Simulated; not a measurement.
# Dielectric response of NaH (110) films, part 3 of 5

Wanted: ε of rocksalt NaH (110) by finite fields on slabs, and the band edges against the vacuum where run.

Plane-wave DFT, PBEsol, built-in PAW (the session's first sound run).

So far, gap on the k-mesh (eV): step 2 (relaxation, 10 atoms, units 5) 2.56; step 4 (applied field, field 0.05 V/Å) 2.54; step 5 (applied field, field -0.05 V/Å) 2.54; step 7 (field 0.05 V/Å, other threshold, other force threshold) 2.56; step 8 (field -0.05 V/Å, other threshold, other force threshold) 2.56.

### Step 9. Response with the atoms relaxed, 10 atoms, units 5

This step: plane-wave DFT, PBEsol, built-in PAW; response to a field along the normal, atoms relaxed.

The two relaxed runs give the static response.

This step gave:

| Item | Value |
| --- | --- |
| equivalent conductor thickness p/(ε₀AE) | 8.907 Å |

Local field over the applied field, running mean. From the potentials at -0.05 and 0.05 V/Å; running mean over 1.725 Å, taken twice. Local field over applied field against z:

```tsv
z (Å)	local field over applied field
6	0.975
8	0.467
10	0.0283
12	-0.0402
14	0.366
16	-0.130
18	0.898
20	0.997
```

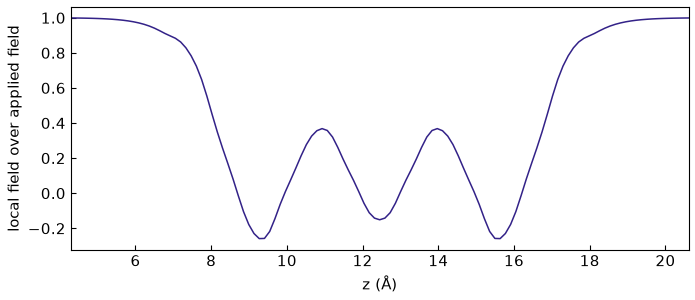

Local field over applied field against z.

The induced dipole is that of a conductor 8.91 Å thick.

### Step 10. Relaxing the film, 16 atoms, units 8

This step: plane-wave DFT, PBEsol, built-in PAW.

System of this step: NaH (110), 8 units. The cell holds 16 atoms: 8 Na and 8 H. Cell: a = 3.451 Å, b = 4.880 Å, c = 30.077 Å, α = 90.0°, β = 90.0°, γ = 90.0°. It derives from NaH (rocksalt NaH). Vacuum lies along c.

The next thickness, treated alike, so that differences show the interior and the faces cancel.

input.yaml reads:

```yaml
crystal:
  lattice:
    - [3.45068109, 0.0, 0.0]
    - [0.0, 4.88, 0.0]
    - [0.0, 0.0, 30.0773838227]
  atoms:
    - { symbol: Na, position: [0.5, 0.5, 0.2992281527] }
    - { symbol: H, position: [0.5, 0.0, 0.2992281527] }
    - { symbol: Na, position: [0.0, 0.0, 0.3565915377] }
    - { symbol: H, position: [0.0, 0.5, 0.3565915377] }
    - { symbol: Na, position: [0.5, 0.5, 0.4139549226] }
    - { symbol: H, position: [0.5, 0.0, 0.4139549226] }
    - { symbol: Na, position: [0.0, 0.0, 0.4713183075] }
    - { symbol: H, position: [0.0, 0.5, 0.4713183075] }
    - { symbol: Na, position: [0.5, 0.5, 0.5286816925] }
    - { symbol: H, position: [0.5, 0.0, 0.5286816925] }
    - { symbol: Na, position: [0.0, 0.0, 0.5860450774] }
    - { symbol: H, position: [0.0, 0.5, 0.5860450774] }
    - { symbol: Na, position: [0.5, 0.5, 0.6434084623] }
    - { symbol: H, position: [0.5, 0.0, 0.6434084623] }
    - { symbol: Na, position: [0.0, 0.0, 0.7007718473] }
    - { symbol: H, position: [0.0, 0.5, 0.7007718473] }
kpoints:
  mp_grid: { grid: [8, 6, 1] }
hamiltonian:
  xc: pbesol
scf:
  occupations: { method: fixed }
  convergence: { dr2_threshold: 1.0e-09 }
efield:
  axis: 3
  dipole_correction: true
  ramp_position: 0.97
  ramp_width: 0.06
relax:
  f_tol: 0.003
  max_steps: 100
output:
  write_potential: true
  write_density: true
  volumetric_format: npy
```

Command:

```bash
$ dft run input.yaml --threads 4 --pin off --max-ram 6144MiB --backend cpu --events-out ev --progress --plain --runs-dir out
```

Numbers of over 12 decimals in the logs are rounded to 6 here.

Output:

```text
[...]
Crystal: 16 atoms, lattice volume = 506.483 Å³
Basis set: ecut = 420 eV, 9831 PW (Γ), exchange–correlation on 48×72×432 points (8 copies of the dense FFT grid, shifted against one another)
Bands: 56, of which v1, the nominal top of the filled ones, is band 40 counted from 1 (39 counted from 0)
Symmetry: 4 space group operations
k-points: 20 of 48
[...]
- { symbol: Na, position: [0.5, 0.5, 0.528507] }
    - { symbol: H, position: [0.5, 0.0, 0.527915] }
    - { symbol: Na, position: [0.0, 0.0, 0.582997] }
    - { symbol: H, position: [0.0, 0.5, 0.583839] }
    - { symbol: Na, position: [0.5, 0.5, 0.642394] }
    - { symbol: H, position: [0.5, 0.0, 0.640868] }
    - { symbol: Na, position: [0.0, 0.0, 0.690909] }
    - { symbol: H, position: [0.0, 0.5, 0.692933] }
[key lines of the parts left out:]
SCF converged after 5 iterations
Free energy (F): -11934.237260 eV
Fermi energy:    -1.763963 eV
Dipole field:    D = 0.000000 V/Å  (p = 0.000000 e·Å, saw-weighted, corrected)
Work function:   Φ+ = 4.1258 eV   Φ− = 4.1258 eV
```

Run time: 30 s. Hardware: 4 threads of Intel Xeon Platinum 8488C (Sapphire Rapids), shared host; peak memory 1.1 GiB; 1.9 min of CPU time.

Step by step:

```tsv
step	energy less that of the first step (eV)	largest force component (eV/Å)
1	0.0000	0.2998
2	-0.0757	0.1585
3	-0.1052	0.0288
4	-0.1060	0.0064
5	-0.1060	0.0011
```

The run keeps the 4 symmetry operations that it works with, so distortions that break them were not tested.

The atoms that moved most (Å):

```tsv
atom	dx	dy	dz	length
Na1	0.000	0.000	0.297	0.297
Na15	0.000	0.000	-0.297	0.297
H2	0.000	0.000	0.236	0.236
H16	0.000	0.000	-0.236	0.236
Na11	0.000	0.000	-0.092	0.092
Na5	0.000	0.000	0.092	0.092
H4	0.000	0.000	0.076	0.076
H14	0.000	0.000	-0.076	0.076
```

The relaxation took 5 steps and lowered the energy by 0.11 eV; the largest force on the free atoms ends at 0.0011 eV/Å.

The gap is 2.89 eV, with the valence edge 4.13 eV and the conduction edge 1.24 eV under the upper vacuum level.

### Step 11. Single point on the relaxed film, 16 atoms, units 8

The next thickness, treated alike, so that differences show the interior and the faces cancel.

input.yaml reads:

```yaml
crystal:
  lattice:
    - [3.45068109, 0.0, 0.0]
    - [0.0, 4.88, 0.0]
    - [0.0, 0.0, 30.0773838227]
  atoms:
    - { symbol: Na, position: [0.5, 0.5, 0.3090907978] }
    - { symbol: H, position: [0.5, 0.0, 0.3070672314] }
    - { symbol: Na, position: [0.0, 0.0, 0.3576058786] }
    - { symbol: H, position: [0.0, 0.5, 0.3591320365] }
    - { symbol: Na, position: [0.5, 0.5, 0.4170031122] }
    - { symbol: H, position: [0.5, 0.0, 0.4161608803] }
    - { symbol: Na, position: [0.0, 0.0, 0.471492671] }
    - { symbol: H, position: [0.0, 0.5, 0.4720845719] }
    - { symbol: Na, position: [0.5, 0.5, 0.5285073275] }
    - { symbol: H, position: [0.5, 0.0, 0.5279154267] }
    - { symbol: Na, position: [0.0, 0.0, 0.5829968857] }
    - { symbol: H, position: [0.0, 0.5, 0.5838391231] }
    - { symbol: Na, position: [0.5, 0.5, 0.6423941208] }
    - { symbol: H, position: [0.5, 0.0, 0.6408679649] }
    - { symbol: Na, position: [0.0, 0.0, 0.6909092023] }
    - { symbol: H, position: [0.0, 0.5, 0.6929327691] }
kpoints:
  mp_grid: { grid: [8, 6, 1] }
hamiltonian:
  xc: pbesol
scf:
  occupations: { method: fixed }
  convergence: { dr2_threshold: 1.0e-09 }
efield:
  axis: 3
  dipole_correction: true
  ramp_position: 0.97
  ramp_width: 0.06
output:
  eigenvalues: true
  write_potential: true
  write_density: true
  volumetric_format: npy
  elf: true
```

Output:

```text
[...]
Crystal: 16 atoms, lattice volume = 506.483 Å³
Basis set: ecut = 420 eV, 9831 PW (Γ)
Bands: 56, of which v1, the nominal top of the filled ones, is band 40 counted from 1 (39 counted from 0)
Symmetry: 4 space group operations
k-points: 20 of 48
[...]
k-point 1: bands = [... 36 lower, -2.6590, -2.6141, -2.4170, -2.3346, 1.3914, 1.4142, 2.5131, 2.7376, ... 12 higher]
  k-point 2: bands = [... 36 lower, -3.2118, -3.1347, -2.7020, -2.5994, 1.1570, 1.2811, 2.2594, 2.4435, ... 12 higher]
  k-point 19: bands = [... 36 lower, -2.3234, -2.3234, -1.7640, -1.7640, 1.5773, 1.5773, 2.0564, 2.0564, ... 12 higher]
[key lines of the parts left out:]
SCF converged after 8 iterations
Free energy (F): -11934.237207 eV
Fermi energy:    -1.764019 eV
Dipole field:    D = -0.000000 V/Å  (p = -0.000000 e·Å, saw-weighted, corrected)
Work function:   Φ+ = 4.1259 eV   Φ− = 4.1259 eV
```

Wall time 9.8 s (4 threads); peak memory 1.3 GiB.

The gap is 2.89 eV, with the valence edge 4.13 eV and the conduction edge 1.24 eV under the upper vacuum level.

### Step 12. Single point, 16 atoms, units 8, field 0.05 V/Å

Changes to input.yaml since step 11:

```diff
@@ -28,3 +28,3 @@
   occupations: { method: fixed }
-  convergence: { dr2_threshold: 1.0e-09 }
+  convergence: { dr2_threshold: 1.0e-10 }
 efield:
@@ -34,4 +34,4 @@
   ramp_width: 0.06
+  amplitude: 0.05
 output:
-  eigenvalues: true
   write_potential: true
@@ -39,2 +39 @@
   volumetric_format: npy
-  elf: true
```

Output:

```text
[...]
Crystal: 16 atoms, lattice volume = 506.483 Å³
Basis set: ecut = 420 eV, 9831 PW (Γ)
Bands: 56, of which v1, the nominal top of the filled ones, is band 40 counted from 1 (39 counted from 0)
Symmetry: 4 space group operations
k-points: 20 of 48
[...]
k-point 0: bands = [... 36 lower, -2.6827, -2.2525, -2.2346, -2.0999, 1.3365, 1.6592, 2.3681, 2.3791, ... 12 higher]
  k-point 1: bands = [... 36 lower, -2.6633, -2.6198, -2.4437, -2.2970, 1.2624, 1.5375, 2.3867, 2.7048, ... 12 higher]
  k-point 2: bands = [... 36 lower, -3.2118, -3.1330, -2.7320, -2.5650, 1.0935, 1.3407, 2.2503, 2.4277, ... 12 higher]
  k-point 19: bands = [... 36 lower, -2.3257, -2.3162, -1.8406, -1.6859, 1.5599, 1.5869, 2.0548, 2.0594, ... 12 higher]
[key lines of the parts left out:]
SCF converged after 12 iterations
Free energy (F): -11934.238384 eV
Fermi energy:    -1.685916 eV
Dipole field:    D = 0.016816 V/Å  (p = 0.047068 e·Å, saw-weighted, corrected)
```

It took 13 s on 4 threads; peak memory 1.2 GiB.

The dipole is 0.0471 e·Å, and the gap on the mesh 2.710 eV.

### Step 13. Single point, 16 atoms, units 8, field -0.05 V/Å

Changes to input.yaml since step 12:

```diff
@@ -34,3 +34,3 @@
   ramp_width: 0.06
-  amplitude: 0.05
+  amplitude: -0.05
 output:
```

Output:

```text
[...]
Crystal: 16 atoms, lattice volume = 506.483 Å³
Basis set: ecut = 420 eV, 9831 PW (Γ)
Bands: 56, of which v1, the nominal top of the filled ones, is band 40 counted from 1 (39 counted from 0)
Symmetry: 4 space group operations
k-points: 20 of 48
[...]
k-point 0: bands = [... 36 lower, -2.6827, -2.2525, -2.2346, -2.0999, 1.3365, 1.6592, 2.3681, 2.3791, ... 12 higher]
  k-point 1: bands = [... 36 lower, -2.6633, -2.6198, -2.4437, -2.2970, 1.2624, 1.5375, 2.3867, 2.7048, ... 12 higher]
  k-point 2: bands = [... 36 lower, -3.2118, -3.1330, -2.7320, -2.5650, 1.0935, 1.3407, 2.2503, 2.4277, ... 12 higher]
  k-point 19: bands = [... 36 lower, -2.3257, -2.3162, -1.8406, -1.6859, 1.5599, 1.5869, 2.0548, 2.0594, ... 12 higher]
[key lines of the parts left out:]
SCF converged after 12 iterations
Free energy (F): -11934.238384 eV
Fermi energy:    -1.685916 eV
Dipole field:    D = -0.016816 V/Å  (p = -0.047068 e·Å, saw-weighted, corrected)
```

The job ended after 11 s (4 threads; peak memory 1.2 GiB; 44 s of CPU time).

The dipole is -0.0471 e·Å, and the gap on the mesh 2.710 eV.

### Step 14. Response with the atoms held, 16 atoms, units 8

This step: plane-wave DFT, PBEsol, built-in PAW; response to a field along the normal, atoms held.

Local field over the applied field, running mean. From the potentials at -0.05 and 0.05 V/Å; running mean over 1.725 Å, taken twice. Table of local field over applied field by z:

```tsv
z (Å)	local field over applied field
5	0.996
6	0.975
7	0.883
8	0.636
9	0.348
10	0.255
11	0.299
12	0.314
13	0.303
14	0.306
15	0.311
16	0.307
17	0.303
18	0.313
19	0.303
20	0.257
21	0.332
22	0.611
23	0.870
24	0.972
25	0.995
```

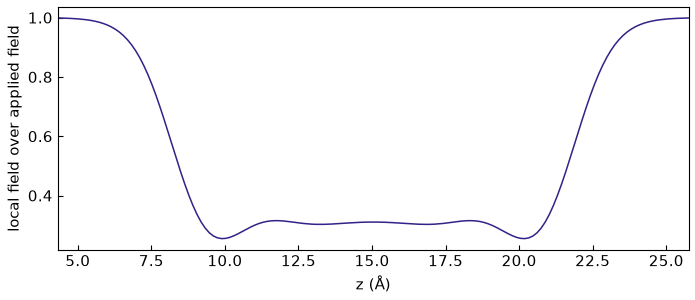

Local field over applied field against z.

The induced dipole is that of a conductor 10.12 Å thick.

### Step 15. Relaxing the film, 24 atoms, units 12

This step: plane-wave DFT, PBEsol, built-in PAW.

System of this step: NaH (110), 12 units. The cell holds 24 atoms: 12 Na and 12 H. Its edges and angles: a = 3.451 Å, b = 4.880 Å, c = 36.979 Å, α = 90.0°, β = 90.0°, γ = 90.0°. It derives from NaH (rocksalt NaH). Vacuum lies along c.

The next thickness, treated alike, so that differences show the interior and the faces cancel.

input.yaml reads:

```yaml
crystal:
  lattice:
    - [3.45068109, 0.0, 0.0]
    - [0.0, 4.88, 0.0]
    - [0.0, 0.0, 36.978746007]
  atoms:
    - { symbol: Na, position: [0.5, 0.5, 0.2433830503] }
    - { symbol: H, position: [0.5, 0.0, 0.2433830503] }
    - { symbol: Na, position: [0.0, 0.0, 0.2900406775] }
    - { symbol: H, position: [0.0, 0.5, 0.2900406775] }
    - { symbol: Na, position: [0.5, 0.5, 0.3366983047] }
    - { symbol: H, position: [0.5, 0.0, 0.3366983047] }
    - { symbol: Na, position: [0.0, 0.0, 0.383355932] }
    - { symbol: H, position: [0.0, 0.5, 0.383355932] }
    - { symbol: Na, position: [0.5, 0.5, 0.4300135592] }
    - { symbol: H, position: [0.5, 0.0, 0.4300135592] }
    - { symbol: Na, position: [0.0, 0.0, 0.4766711864] }
    - { symbol: H, position: [0.0, 0.5, 0.4766711864] }
    - { symbol: Na, position: [0.5, 0.5, 0.5233288136] }
    - { symbol: H, position: [0.5, 0.0, 0.5233288136] }
    - { symbol: Na, position: [0.0, 0.0, 0.5699864408] }
    - { symbol: H, position: [0.0, 0.5, 0.5699864408] }
    - { symbol: Na, position: [0.5, 0.5, 0.616644068] }
    - { symbol: H, position: [0.5, 0.0, 0.616644068] }
    - { symbol: Na, position: [0.0, 0.0, 0.6633016953] }
    - { symbol: H, position: [0.0, 0.5, 0.6633016953] }
    - { symbol: Na, position: [0.5, 0.5, 0.7099593225] }
    - { symbol: H, position: [0.5, 0.0, 0.7099593225] }
    - { symbol: Na, position: [0.0, 0.0, 0.7566169497] }
    - { symbol: H, position: [0.0, 0.5, 0.7566169497] }
kpoints:
  mp_grid: { grid: [8, 6, 1] }
hamiltonian:
  xc: pbesol
scf:
  occupations: { method: fixed }
  convergence: { dr2_threshold: 1.0e-09 }
efield:
  axis: 3
  dipole_correction: true
  ramp_position: 0.97
  ramp_width: 0.06
relax:
  f_tol: 0.003
  max_steps: 100
output:
  write_potential: true
  write_density: true
  volumetric_format: npy
```

Output:

```text
[...]
Crystal: 24 atoms, lattice volume = 622.697 Å³
Basis set: ecut = 420 eV, 12069 PW (Γ), exchange–correlation on 48×72×500 points (8 copies of the dense FFT grid, shifted against one another)
Bands: 84, of which v1, the nominal top of the filled ones, is band 60 counted from 1 (59 counted from 0)
Symmetry: 4 space group operations
k-points: 20 of 48
[...]
- { symbol: Na, position: [0.5, 0.500000, 0.614130] }
    - { symbol: H, position: [0.5, 0.0, 0.613798] }
    - { symbol: Na, position: [0.0, 0.0, 0.658618] }
    - { symbol: H, position: [0.0, 0.500000, 0.659225] }
    - { symbol: Na, position: [0.5, 0.500000, 0.706861] }
    - { symbol: H, position: [0.5, 0.0, 0.705661] }
    - { symbol: Na, position: [0.0, 0.0, 0.746354] }
    - { symbol: H, position: [0.0, 0.500000, 0.747985] }
[key lines of the parts left out:]
SCF converged after 6 iterations
Free energy (F): -17901.866108 eV
Fermi energy:    -1.246111 eV
Dipole field:    D = -0.000000 V/Å  (p = -0.000000 e·Å, saw-weighted, corrected)
Work function:   Φ+ = 4.1216 eV   Φ− = 4.1217 eV
```

Elapsed: 73 s, on 4 threads; peak memory 1.6 GiB; 4.7 min of CPU time.

The steps of the relaxation:

```tsv
step	energy less that of the first step (eV)	largest force component (eV/Å)
1	0.0000	0.2998
2	-0.0757	0.1585
3	-0.1103	0.0321
4	-0.1161	0.0169
5	-0.1164	0.0070
6	-0.1165	0.0008
```

Forces are held to the 4 operations that the run works with; a distortion that breaks them can't arise in this run.

The atoms that moved most (Å):

```tsv
atom	dx	dy	dz	length
Na23	0.000	0.000	-0.379	0.379
Na1	0.000	0.000	0.379	0.379
H2	0.000	0.000	0.319	0.319
H24	0.000	0.000	-0.319	0.319
Na5	0.000	0.000	0.173	0.173
Na19	0.000	0.000	-0.173	0.173
H22	0.000	0.000	-0.159	0.159
H4	0.000	0.000	0.159	0.159
```

Running mean over 1.725 Å of the planar mean; the ramp of the sawtooth is left out. The electron's electrostatic potential energy less the highest filled level by z:

```tsv
z (Å)	electron's electrostatic potential energy less the highest filled level (eV)
4	4.12
6	4.12
8	3.51
10	-0.919
12	0.120
14	-0.137
16	-0.0610
18	-0.0918
20	-0.198
22	-0.128
24	-0.151
26	-0.102
28	0.426
30	4.07
32	4.12
```

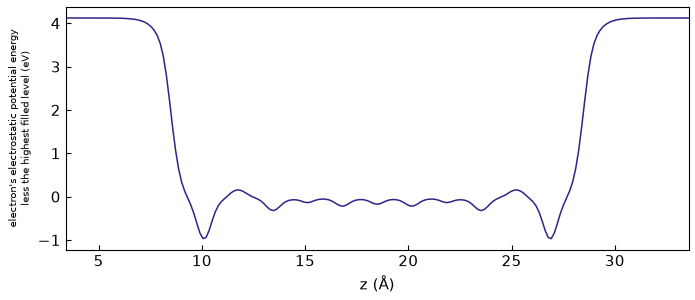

Electron's electrostatic potential energy less the highest filled level against z.

The relaxation took 6 steps and lowered the energy by 0.12 eV; the largest force on the free atoms ends at 7.6e-4 eV/Å.

The gap is 2.88 eV, with the valence edge 4.12 eV and the conduction edge 1.25 eV under the upper vacuum level.

### Step 16. The series together

Times are for 4 threads of Intel Xeon Platinum 8488C (Sapphire Rapids), shared host. The runs compared:

```tsv
no.	units	gap by band count (eV)	ionisation energy, upper face (eV)	electron affinity, upper face (eV)	time	memory (GiB)
1	5	2.559	3.985	1.426	16 s	0.84
2	8	2.885	4.126	1.240	30 s	1.1
3	12	2.877	4.122	1.245	73 s	1.6
```

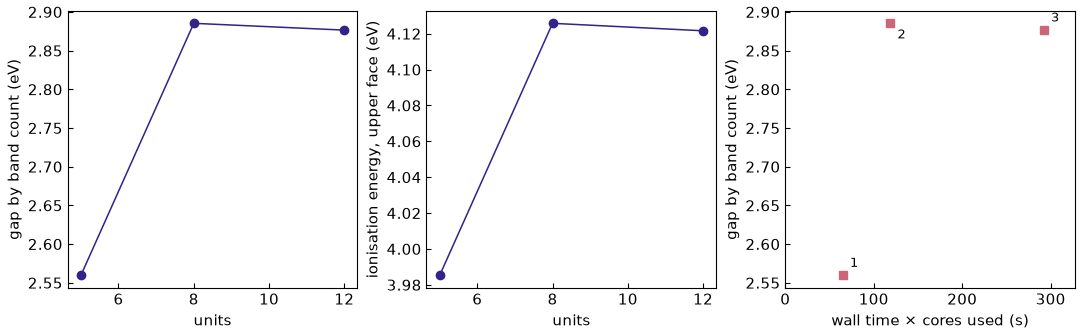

The series as plots; the last panel sets the first result against cost, with the runs numbered as in the table.

The valence density, planar mean (5) oscillates, so the rows of the table below give means over windows of 2 Å about each position, cut where the curve ends. Its maxima inside the range that stand out by 2 % of the span (Å: e/Å³): 9.3: 0.752, 10.7: 0.753, 12.5: 0.761, 14.2: 0.753, 15.6: 0.752. Its minima: 10.0: 0.108, 11.6: 0.0723, 13.3: 0.0723, 14.9: 0.108.

The runs together. Table of valence density, planar mean by z; means over each step:

```tsv
z (Å)	5 (e/Å³)	8 (e/Å³)	12 (e/Å³)
4	2.6e-6	2.2e-6	1.8e-6
6	2.9e-4	2.5e-4	2.0e-4
8	0.0737	0.0576	0.0401
10	0.464	0.465	0.459
12	0.337	0.343	0.357
14	0.316	0.320	0.328
16	0.291	0.315	0.310
18	0.00231	0.331	0.335
20	2.2e-5	0.466	0.397
22	0	0.0767	0.392
24	0	3.3e-4	0.361
```

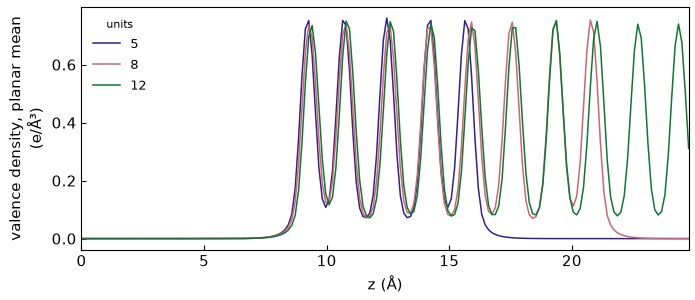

Valence density, planar mean, plotted against z.

(Continued in part 4 of 5.)

[Logs are printed without paths, hosts, clocks, repeated set-up lines and the standing remarks that a program may print on its own settings, such as how far it seeks lower states.]

[Hosts, paths, dates, database ids (printed as entryN), source tags and the programs' standing remarks are cut or masked in the printed files.]

[Maps of the electrostatic potential energy from the program leave out the sawtooth potential of an applied field or a dipole correction, so their vacuum need not be flat; planar profiles and work functions include it.]
